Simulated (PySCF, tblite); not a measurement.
# C6H8GeO: geometry, infrared bands and NMR shifts

Wanted: the infrared bands and NMR shifts of C6H8GeO (`C=C1[CH2][GeH2]/[C]1=C\C=O`), by calculation.

Programs: tblite 0.8.0 and PySCF 2.14.0, with density-fitted response routines of our own. Each step states its level of theory. These are calculated values for one molecule in the gas phase, unless marked as measured. Atoms are numbered from 0 throughout.

## (1) The molecule as given

16 atoms, charge 0, multiplicity 1; geometry from: force field or distance geometry start.

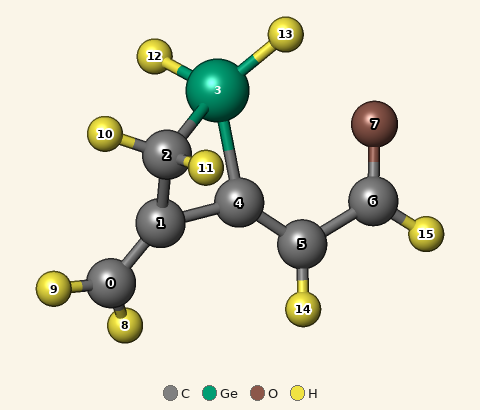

The starting geometry (carbon grey, germanium teal, oxygen brown, hydrogen yellow), atoms numbered.

## (2) Geometry optimisation with GFN2-xTB

Job settings and geometry (Å):

```
{"job": {"kind": "relax", "xc": "GFN2-xTB", "basis": "xTB"}, "charge": 0, "multiplicity": 1}
C     -1.376700    -1.959600    -0.410800
C     -1.019000    -0.738500    -0.033800
C     -1.620000     0.495900     0.513100
Ge    -0.394100     1.563500    -0.518100
C      0.301100    -0.119300     0.026800
C      1.537500    -0.542400     0.311700
C      2.668100     0.404400     0.245500
O      2.464600     1.621800    -0.082900
H     -0.658500    -2.662400    -0.762800
H     -2.448100    -2.242300    -0.360500
H     -2.690000     0.570600     0.179600
H     -1.506100     0.591900     1.623300
H     -0.861800     1.676000    -1.969400
H      0.170400     2.823700     0.127400
H      1.738000    -1.560500     0.603200
H      3.687000     0.086300     0.496300
```

On the command line:

```console
$ OMP_NUM_THREADS=1 python probes_run.py task.json out
```

The driver reads the jobs from task.json and runs them one after another.

The log of the run:

```text
step      E/eV     max force
  0    -619.63388    4.109
  1    -620.10433    3.302
  2    -620.28494    1.464
  3    -620.40890    0.798
  4    -620.47507    0.533
  5    -620.49603    0.456
  6    -620.51879    0.403
  7    -620.53775    0.398
  8    -620.55009    0.268
  9    -620.55660    0.249
 10    -620.56141    0.242
 11    -620.56667    0.213
 12    -620.57390    0.205
 13    -620.57967    0.171
 14    -620.58486    0.193
 15    -620.58900    0.181
 16    -620.59290    0.192
 17    -620.59732    0.174
 18    -620.60191    0.167
 19    -620.60580    0.182
 20    -620.60948    0.193
 21    -620.61416    0.182
 22    -620.62117    0.304
 23    -620.63084    0.347
 24    -620.64088    0.305
 25    -620.64880    0.186
 26    -620.65454    0.205
 27    -620.66125    0.237
 28    -620.66995    0.306
 29    -620.67835    0.339
 30    -620.68517    0.254
 31    -620.69143    0.261
 32    -620.69850    0.309
 33    -620.70593    0.264
 34    -620.71222    0.228
 35    -620.71666    0.251
 36    -620.72204    0.237
 37    -620.72929    0.237
 38    -620.73459    0.185
 39    -620.73862    0.111
 40    -620.74050    0.084
 41    -620.74198    0.091
 42    -620.74342    0.096
 43    -620.74497    0.095
 44    -620.74649    0.106
 45    -620.74830    0.113
 46    -620.75090    0.147
 47    -620.75439    0.175
 48    -620.75769    0.151
 49    -620.75987    0.093
 50    -620.76109    0.087
 51    -620.76203    0.083
 52    -620.76318    0.095
 53    -620.76513    0.090
 54    -620.76652    0.088
 55    -620.76793    0.088
 56    -620.76898    0.073
 57    -620.76989    0.066
 58    -620.77094    0.075
 59    -620.77217    0.114
 60    -620.77349    0.096
 61    -620.77442    0.086
 62    -620.77497    0.062
 63    -620.77549    0.057
 64    -620.77613    0.069
 65    -620.77675    0.066
 66    -620.77725    0.048
 67    -620.77766    0.053
 68    -620.77814    0.056
 69    -620.77869    0.078
 70    -620.77932    0.079
 71    -620.77998    0.098
 72    -620.78061    0.062
 73    -620.78105    0.056
 74    -620.78133    0.034
 75    -620.78151    0.034
 76    -620.78168    0.028
 77    -620.78185    0.035
 78    -620.78204    0.026
 79    -620.78221    0.029
 80    -620.78236    0.035
 81    -620.78251    0.045
 82    -620.78268    0.039
 83    -620.78283    0.029
 84    -620.78294    0.028
 85    -620.78305    0.024
 86    -620.78316    0.030
 87    -620.78325    0.021
 88    -620.78331    0.015
 89    -620.78333    0.012
 90    -620.78334    0.009
```

The steps of the relaxation: (not every step is listed)

```tsv
step	energy from step 0 (eV)	largest force (eV/Å)
0	0.0000	4.1091
1	-0.4705	3.3023
2	-0.6511	1.4638
3	-0.7750	0.7979
4	-0.8412	0.5335
5	-0.8622	0.4557
6	-0.8849	0.4032
7	-0.9039	0.3976
8	-0.9162	0.2680
15	-0.9551	0.1811
22	-0.9873	0.3036
29	-1.0445	0.3386
36	-1.0882	0.2367
43	-1.1111	0.0951
50	-1.1272	0.0869
57	-1.1360	0.0656
64	-1.1422	0.0687
71	-1.1461	0.0977
78	-1.1482	0.0256
85	-1.1492	0.0236
86	-1.1493	0.0300
87	-1.1494	0.0208
88	-1.1494	0.0153
89	-1.1495	0.0121
90	-1.1495	0.0090
```

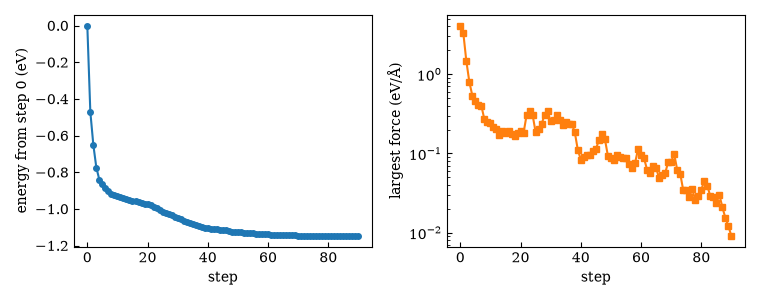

Energy and force, step by step.

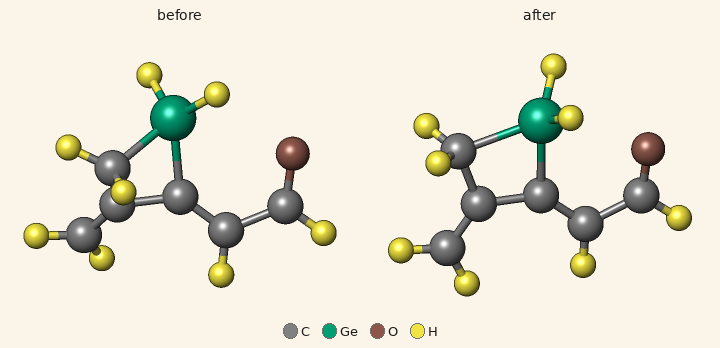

Before and after, at one scale.

Close pairs (by a distance rule), those that changed most:

```tsv
bond	before (Å)	after (Å)	change (Å)
C2–Ge3	1.925	2.033	+0.108
Ge3–C4	1.901	1.966	+0.066
C6–O7	1.277	1.217	-0.060
C1–C2	1.478	1.515	+0.037
C2–H10	1.123	1.089	-0.034
C0–H9	1.109	1.078	-0.031
C2–H11	1.120	1.090	-0.031
Ge3–H12	1.529	1.500	-0.029
```

The final coordinates are the input of the step that follows.

## (3) Vibrational analysis with GFN2-xTB

Job settings and geometry (Å):

```
{"job": {"kind": "ir", "xc": "GFN2-xTB", "basis": "xTB"}, "charge": 0, "multiplicity": 1}
C     -1.326824    -1.997296     0.187342
C     -0.985466    -0.714962     0.085212
C     -1.896587     0.494032     0.023101
Ge    -0.268616     1.702873    -0.126529
C      0.352169    -0.158136     0.004222
C      1.606060    -0.633496     0.005186
C      2.632658     0.382376    -0.105735
O      2.400493     1.573543    -0.197052
H     -0.583859    -2.777022     0.223373
H     -2.357796    -2.307218     0.238177
H     -2.572799     0.453255    -0.829994
H     -2.511405     0.585763     0.917971
H     -0.073310     2.420422    -1.429269
H      0.005379     2.631974     1.018798
H      1.895594    -1.672243     0.078946
H      3.676711     0.025079    -0.105161
```

The log of the run:

```text
mode    cm-1     km/mol
  1      53.6      1.34
  2     128.6      1.85
  3     133.9     14.22
  4     181.7      5.97
  5     248.4      4.57
  6     267.1      9.96
  7     354.9      7.73
  8     367.8     21.15
  9     402.1      5.18
 10     422.8      1.55
 11     558.1     37.95
 12     567.1      4.90
 13     594.6    141.18
 14     633.8     23.15
 15     672.4     35.64
 16     716.3     50.00
 17     721.2     44.62
 18     792.8    175.71
 19     809.1     11.29
 20     889.8     17.77
 21     905.3      3.93
 22     927.3      5.89
 23     993.0      9.28
 24    1051.2     51.91
 25    1060.9      3.48
 26    1137.9      3.29
 27    1204.0     12.37
 28    1253.2     67.84
 29    1358.9     38.63
 30    1395.9      0.29
 31    1431.2      6.52
 32    1589.4    388.89
 33    1666.4     16.63
 34    1690.5     88.15
 35    1950.2    217.32
 36    2023.6    468.06
 37    2807.0    142.75
 38    2972.0     35.76
 39    2988.2     25.01
 40    3051.9     47.16
 41    3093.4     19.21
 42    3120.7     27.82
```

The strongest bands and the atoms that carry them (share of the mass-weighted mode):

```tsv
cm⁻¹	km/mol	atoms
595	141.2	H12 25 %, H13 24 %
793	175.7	H12 48 %, H13 48 %
1253	67.8	H14 28 %, C1 24 %, C5 23 %
1589	388.9	C4 38 %, C5 24 %, C6 19 %, O7 13 %
1690	88.2	C6 41 %, O7 24 %, C4 16 %, C5 11 %
1950	217.3	H13 50 %, H12 49 %
2024	468.1	H12 49 %, H13 49 %
2807	142.8	H15 94 %
```

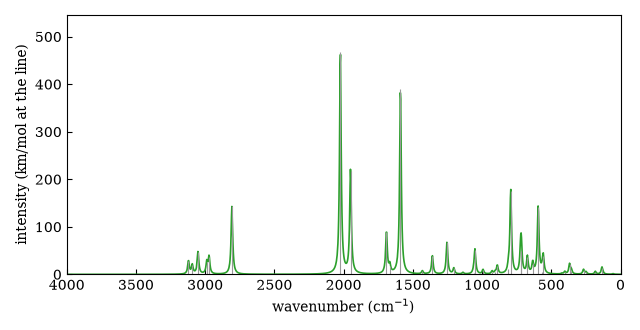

The infrared spectrum from these modes, unscaled. Lines are broadened to a width of 14 cm⁻¹ (Lorentzian).

## (4) Nuclear shieldings: PBE0/pcSseg-1

Same as in step 3 but for these lines:

```diff
@@ -1,2 +1,2 @@
-{"job": {"kind": "ir", "xc": "GFN2-xTB", "basis": "xTB"}, "charge": 0, "multiplicity": 1}
+{"job": {"kind": "nmr", "xc": "PBE0", "basis": "pcSseg-1"}, "charge": 0, "multiplicity": 1}
 C     -1.326824    -1.997296     0.187342
```

With the program's defaults for keys left out, this is: GIAO PBE0/pcSseg-1 NMR shielding, non-relativistic, gas phase.

The log of the run:

```text
coarse grid: 63456 points
cycle   1  E = -2384.5579404102  dE =  6.057e-01  |g| = 1.136e+00  |ddm| = 4.098e+00
cycle   2  E = -2384.1653336535  dE =  3.926e-01  |g| = 1.779e+00  |ddm| = 2.663e+00
cycle   3  E = -2384.6831238212  dE = -5.178e-01  |g| = 4.478e-01  |ddm| = 2.247e+00
cycle   4  E = -2384.7192660184  dE = -3.614e-02  |g| = 8.958e-02  |ddm| = 4.623e-01
cycle   5  E = -2384.7203148524  dE = -1.049e-03  |g| = 3.658e-02  |ddm| = 1.142e-01
cycle   6  E = -2384.7206401179  dE = -3.253e-04  |g| = 1.250e-02  |ddm| = 4.470e-02
cycle   7  E = -2384.7206769234  dE = -3.681e-05  |g| = 2.444e-03  |ddm| = 1.414e-02
cycle   8  E = -2384.7206783952  dE = -1.472e-06  |g| = 7.113e-04  |ddm| = 3.867e-03
final grid: 134472 points
cycle   9  E = -2384.7206973557  dE =  1.932e-07  |g| = 1.303e-03  |ddm| = 3.365e-03
cycle  10  E = -2384.7206961885  dE =  1.167e-06  |g| = 2.719e-03  |ddm| = 3.951e-03
cycle  11  E = -2384.7206977158  dE = -1.527e-06  |g| = 1.934e-04  |ddm| = 2.671e-03
cycle  12  E = -2384.7206977241  dE = -8.313e-09  |g| = 2.927e-05  |ddm| = 2.147e-04
cycle  13  E = -2384.7206977243  dE = -2.105e-10  |g| = 8.174e-06  |ddm| = 3.657e-05
converged SCF energy = -2384.7206977243

GIAO shielding tensors (ppm)
atom      isotropic    diamagn.    paramagn.     s11        s22        s33       span
  0 C       63.324     253.327    -190.003    -38.733     67.299    161.408    200.141
  1 C       28.974     259.633    -230.659    -84.211     36.965    134.169    218.380
  2 C      152.958     251.066     -98.107    115.195    156.007    187.674     72.479
  3 Ge    1481.316    2754.452   -1273.137   1408.959   1469.498   1565.490    156.530
  4 C       -6.797     261.125    -267.922    -97.431    -52.175    129.216    226.647
  5 C       62.401     257.711    -195.310    -36.861     73.279    150.786    187.647
  6 C       -8.503     246.483    -254.986    -89.404    -36.501    100.395    189.798
  7 O     -282.779     406.811    -689.590   -883.731   -351.274    386.666   1270.397
  8 H       25.479      32.017      -6.539     22.991     24.047     29.398      6.407
  9 H       26.052      29.511      -3.459     23.185     24.686     30.287      7.103
 10 H       28.791      30.240      -1.450     24.591     27.807     33.974      9.383
 11 H       28.776      30.215      -1.439     24.598     27.799     33.932      9.334
 12 H       26.623      28.754      -2.131     20.527     22.074     37.269     16.742
 13 H       26.617      28.733      -2.116     20.500     22.069     37.280     16.780
 14 H       24.872      34.205      -9.333     21.363     24.515     28.740      7.377
 15 H       21.971      26.368      -4.397     20.073     21.870     23.969      3.896
```

Run time: 44 s. Hardware: 1 thread of Arm Neoverse V1, shared host; peak memory 1 GiB.

Shifts follow as δ = σ(reference) − σ, with reference shieldings (ppm) from runs at the same level and on the same kind of geometry: 1H TMS 31.72, 13C TMS 186.9, 17O H2O 336.1, 73Ge GeMe4 1331. The references are single molecules in the gas phase, so shifts against H2O, NH3, PH3, H3PO4 or CFCl3 are not on the usual liquid scales and can be off by tens of ppm. Atoms listed in one row are averaged.

```tsv
atoms	environment	σ (ppm)	δ (ppm)
C6	aldehyde carbonyl carbon	-8.5	195.4
C4	β carbon of a C=C–C=O unit	-6.8	193.7
C1	fully substituted alkene carbon	29.0	158.0
C5	α carbon of a C=C–C=O unit	62.4	124.5
C0	terminal =CH2 carbon	63.3	123.6
C2	allylic sp3 CH2 bonded to Ge	153.0	34.0
H15	hydrogen on an aldehyde carbonyl carbon	21.97	9.75
H14	hydrogen on an α carbon of a C=C–C=O unit	24.87	6.84
H8	hydrogen on a terminal =CH2 carbon	25.48	6.24
H9	hydrogen on a terminal =CH2 carbon	26.05	5.66
H12, H13	hydrogen on a germanium bonded to 2 C, in a 4-membered ring	26.62	5.10
H10, H11	hydrogen on an allylic sp3 CH2 bonded to Ge	28.78	2.93
Ge3	germanium bonded to 2 C, 2 H, in a 4-membered ring	1481	-150
O7	aldehyde oxygen	-282.8	618.9
```

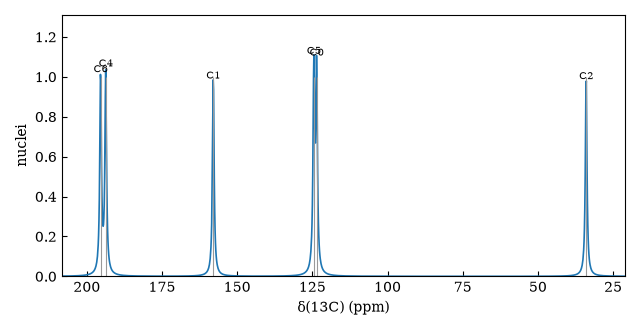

13C lines at the computed shifts, without couplings. Lines are broadened to a width of 0.65 ppm (Lorentzian).

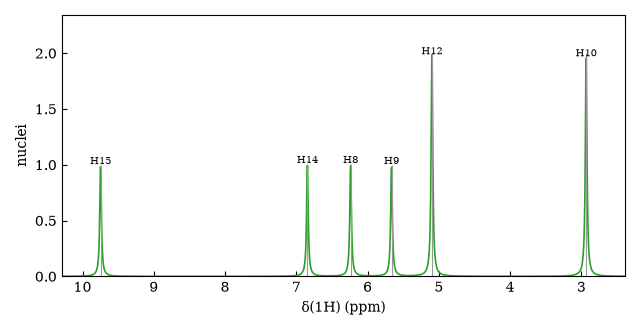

1H lines at the computed shifts, without couplings. Lines are broadened to a width of 0.03 ppm (Lorentzian).

Charges from the same density, by scheme (e):

```tsv
atoms	Mulliken	IAO	Hirshfeld	ESP fit
C0	0.00	-0.29	-0.08	-0.57
C1	-0.25	0.01	0.00	0.35
C2	-0.40	-0.53	-0.17	-0.67
Ge3	0.60	0.63	0.33	0.41
C4	-0.33	-0.16	-0.06	-0.04
C5	-0.20	-0.23	-0.08	-0.41
C6	0.30	0.24	0.11	0.50
O7	-0.40	-0.41	-0.21	-0.48
```

Mulliken charges:

C0 0.00; C1 -0.25; C2 -0.40; Ge3 0.60; C4 -0.33; C5 -0.20; C6 0.30; O7 -0.40; H8 0.12; H9 0.11; H10 0.15; H11 0.15; H12 0.00; H13 0.00; H14 0.09; H15 0.08

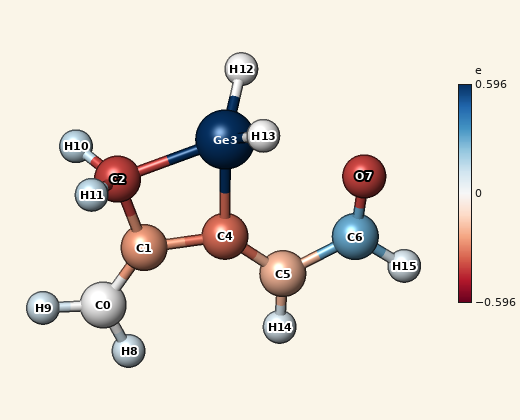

Mulliken charges, as colours on the atoms.

Mayer bond orders: C0–C1 1.95, C1–C2 0.96, C2–Ge3 0.90, Ge3–C4 0.82, C4–C5 1.64, C5–C6 1.10, C6–O7 1.86, C4–C1 1.00.

Ring of atoms C1, C2, Ge3, C4: NICS(0) 7.2, NICS(1) -0.7, NICS(1)zz 4.8 ppm (means of both faces).

## (5) Summary of results

| quantity | value |
| --- | --- |
| strongest single infrared mode (GFN2-xTB) | 2024 cm⁻¹, 468 km/mol |
| zero-point energy (GFN2-xTB) | 70.3 kcal/mol |
| 13C shifts against TMS (PBE0/pcSseg-1) | 195.4, 193.7, 158.0, 124.5, 123.6, 34.0 ppm |
| 1H shifts against TMS (PBE0/pcSseg-1, means over atoms taken as alike) | 9.75, 6.84, 6.24, 5.66, 5.10, 2.93 ppm |
| 73Ge shifts against GeMe4 (PBE0/pcSseg-1) | -150 ppm |
| 17O shifts against H2O (PBE0/pcSseg-1) | 618.9 ppm |

In words: Over 90 steps the energy fell by 1.149 eV; of the close pairs, C2–Ge3 changed most, 1.925 to 2.033 Å. No mode is imaginary among the 42: a minimum at this level. The strongest single mode, at 2024 cm⁻¹, moves mainly H12 and H13. Unscaled tight-binding wavenumbers are off by several per cent, some by more. Its intensities can rank the bands wrongly. C6 (aldehyde carbonyl carbon) lies farthest downfield among carbon, at 195.4 ppm; the double bond to the heteroatom, with no lone-pair donor beside it, deshields it most. The most deshielded hydrogen is H15 (hydrogen on an aldehyde carbonyl carbon), at 9.75 ppm: the C=O anisotropy and electron withdrawal place aldehyde protons far downfield. At PBE0/pcSseg-1: The largest span, 1270 ppm, is at O7, where the paramagnetic term is -690 ppm. Spin-orbit coupling is left out, which matters for shieldings and couplings at and beside the heavy atoms.
